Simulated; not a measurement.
## Single-point calculation, with input and output: Hf

System: Hf (Fm-3m, 1 atom in the cell).
Method: DFT, PBEsol, all-electron LAPW.

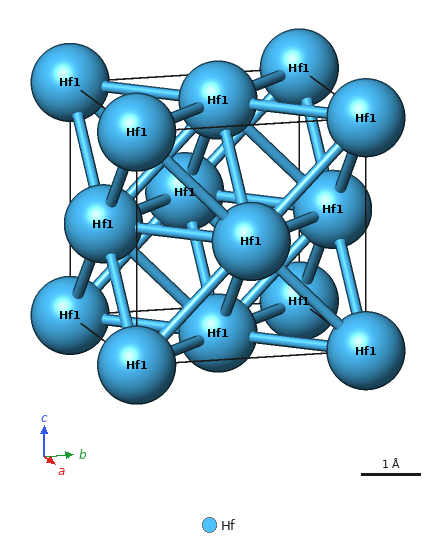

Figure 1. The structure (ball-and-stick view of the cell 4 times as large as that of the calculation, set on its symmetry axes, seen slightly off an axis; atoms are numbered from 1 in the order of the input). An atom can appear more than once, as a periodic image.

What the run reported

| quantity | value |
| --- | --- |
| outcome | refused by the program |
| space group (tolerance 0.01 Å) | Fm-3m (225) |
| hardware | 1 thread of Arm Neoverse V1, 112 GiB of memory available, shared host |

Settings chosen away from the usual ones: crystal.symmetry = {"detect": false}, kpoints.mp_grid.shift = [0.5, 0.5, 0.5]. The program refused the input: “memory limit exceeded: the `scf loop` phase needs 2.15 GiB against the run's memory maximum of 2.00 GiB; largest carriers: full-potential states 0.78 GiB, full-potential basis 0.65 GiB, wavefunctions 0.30 GiB, unmodelled-tail allowance 0.28 GiB, full-potential band sums 0.11 GiB; a smaller basis.ecutwfc or, where none is typed, a larger hamiltonian.pseudopotentials.lapw.basis_error lowers the `full-potential` rows, and so do fewer k-points and bands; a later phase of this entry needs more than this one
”

Input
```yaml
crystal:
  lattice:
    - [0.0, 2.0334190023, 2.0334190023]
    - [2.0334190023, 0.0, 2.0334190023]
    - [2.0334190023, 2.0334190023, 0.0]
  atoms:
    - { symbol: Hf, position: [0.0, 0.0, 0.0] }
  symmetry: { detect: false }
kpoints:
  mp_grid: { grid: [16, 16, 16], shift: [0.5, 0.5, 0.5] }
scf:
  occupations: { method: fermi_dirac, width: 0.05 }
hamiltonian:
  xc: pbesol
  pseudopotentials: { kind: all_electron, lapw: { basis_error: 0.001 } }
output:
  forces: true
  stress: true
  eigenvalues: true
  populations: true
```

Command:
```bash
dft run input.yaml --threads 1 --pin off --max-ram 2048MiB --backend cpu --events-out ev --progress --plain --runs-dir out
```

Output
```
Hf: projections on atomic orbitals take those of the free atom 1s2 2s2 2p6 3s2 3p6 3d10 4s2 4p6 4d10 4f14 5s2 5p6 5d2 6s2, of charge +0.00 (hamiltonian.pseudopotentials.projection_atoms)
LAPW: plane waves up to 8.354 Å⁻¹, error target 1.0e-3 eV per atom; small_component_spin mean_spin; Hf in spheres of 1.438 Å, 42 of its electrons in bands, Dirac shells [] (how accurate: hamiltonian.pseudopotentials.lapw.basis_error, Limitations)
Engine: dft, aarch64-unknown-linux-gnu
Pseudopotentials: kind: all_electron
Pseudopotential: Hf, LAPW, valence charge 42, lapw/all_electron/scalar/gaussian/Hf, Koelling and Harmon's equation, gaussian nucleus
Functional definition: PBEsol
  exchange = pbesol_x
  correlation = pbesol_c
name one with --spill-dir DIR, on a local disk that has 382.3 MiB free on top of a fifth of its size, which is kept free (a 1 TiB disk: 205.18 GiB free)
with nothing else changed it takes a maximum of at least 2.16 GiB, with nothing to spare, and 2.37 GiB leaves up to a tenth: --max-ram 2.37GiB where that set the maximum, else more of the term that did, and with no share typed, where 2.37 GiB is over 0.88 of the host's memory or its container's limit, a share of 0.88 or more that holds the maximum too (--max-ram-frac F), where one does; The budget is ten elevenths of this run's memory maximum, which was set by `override`, `--max-ram`. Only more of that lifts it, as far as the next of its terms, where there is one: `probe`, the memory found free on the host or within its container's limit (plus what this process already holds); `hard-limit-fraction`, `--max-ram-frac`'s share of the host's memory or its container's limit, at most the whole. Or run on fewer --threads (every phase holds memory for each worker), or reduce the deck (k-points, bands, cutoff, basis.xc_grid; a resume cannot: its deck is fixed); --dry-run prints the memory plan (there is none under scf.eigensolver.kind: dense, nor of a phonons: deck that is refused for the q-mesh of its integrals; under relax.cell it leaves out what runs after the relaxation; the manual's page Python interface lists what else it leaves out, under The engine at run.memory_plan())
```

The run behind this lasted 0.73 s of wall time on one thread of Arm Neoverse V1. The machine was shared, so the time is rough. The program was a development build.
